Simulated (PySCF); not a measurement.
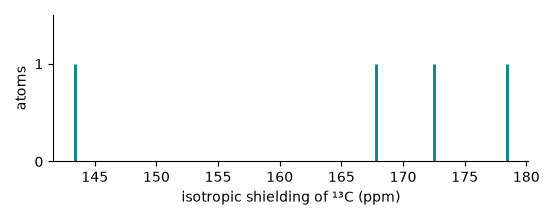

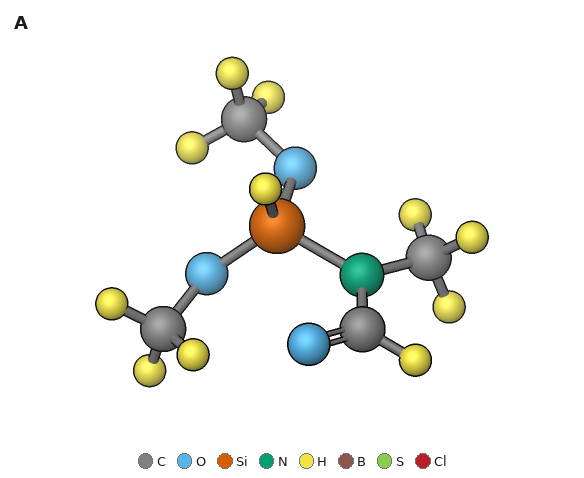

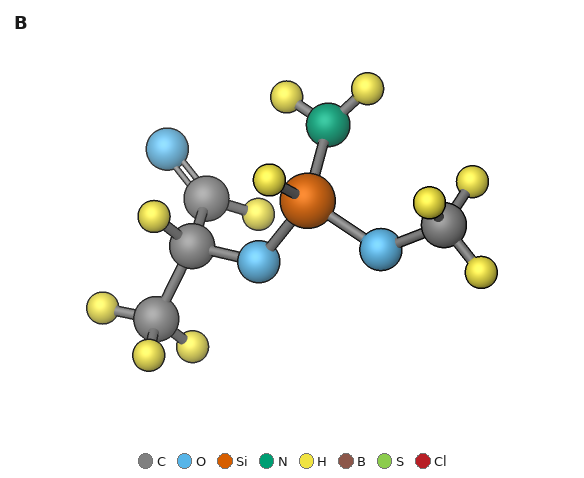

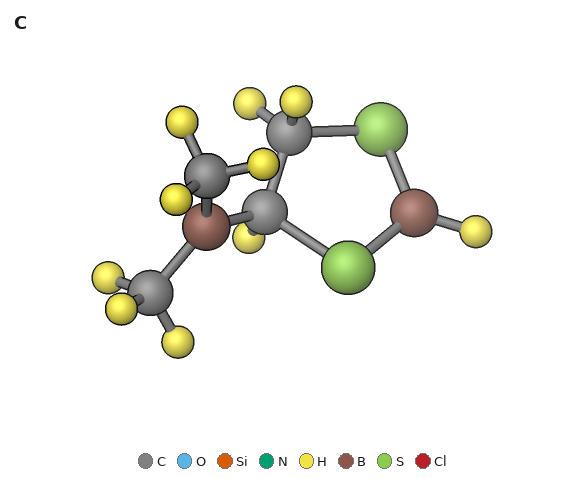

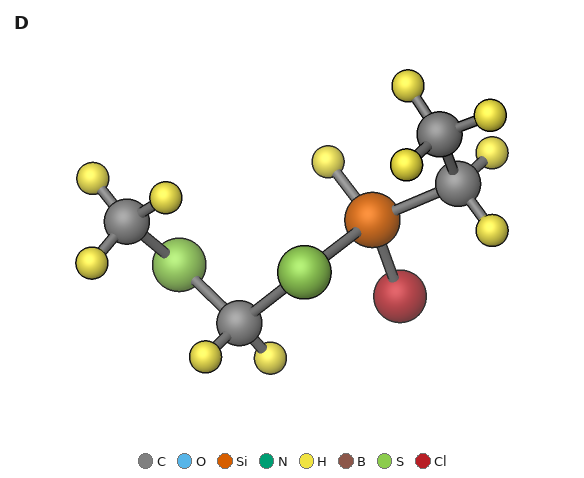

The sticks are computed shieldings of one of the molecules, for one fixed geometry (GFN2-xTB) with near-equal lines merged to their mean. Low shielding means a high chemical shift. Method: GIAO PBE0/pcSseg-1 NMR shielding, non-relativistic, gas phase (PySCF 2.14.0).

### Which molecule gives this pattern?

D, `CC[Si@@H](Cl)SCSC`. Its 4 C atoms give lines at 143.4, 167.8, 172.5, 178.4 ppm.

The geometry is semi-empirical. Around B, Si such bond lengths and angles can be off by a tenth of an ångström or more and by several degrees, and values that hang on the shape move with them.

Cost: 4 timed runs behind this (PBE0/pcSseg-1 NMR shielding; inputs of 18 to 20 atoms) took 38 to 61 s of wall time each, on one thread of Arm Neoverse V1. The hosts were shared, so the times are rough.
